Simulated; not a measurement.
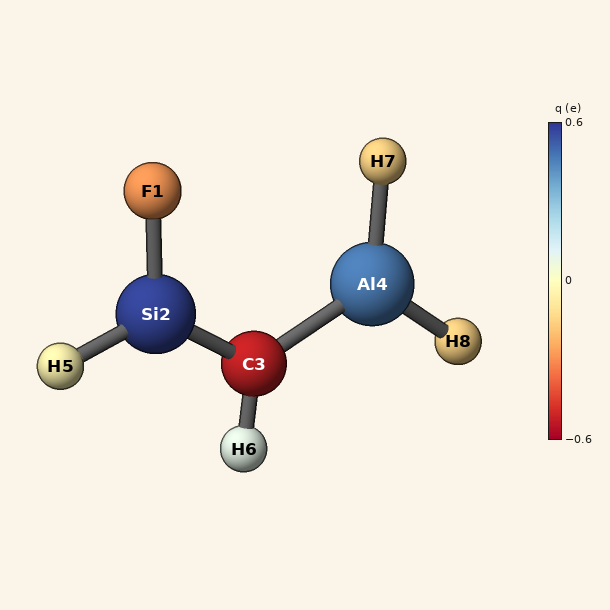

Atoms are coloured by their Mulliken charges. The computed structure is the end point of a PBE-D4/def2-SVP optimisation. No frequency run is at hand to confirm it as a minimum. Properties computed with RKS PBE-D4/def2-SVP.

Give the Mulliken charges atom by atom.

```tsv
atom	value (e)
F1	−0.28
Si2	0.57
C3	−0.51
Al4	0.45
H5	−0.04
H6	0.09
H7	−0.14
H8	−0.14
```

Mulliken values depend strongly on the basis set and can even reverse the polarity of a bond.

The run behind this (8 atoms in its input) took 5.5 s on 2 threads of AMD EPYC 9R45. The host was shared, and the program was a development build.
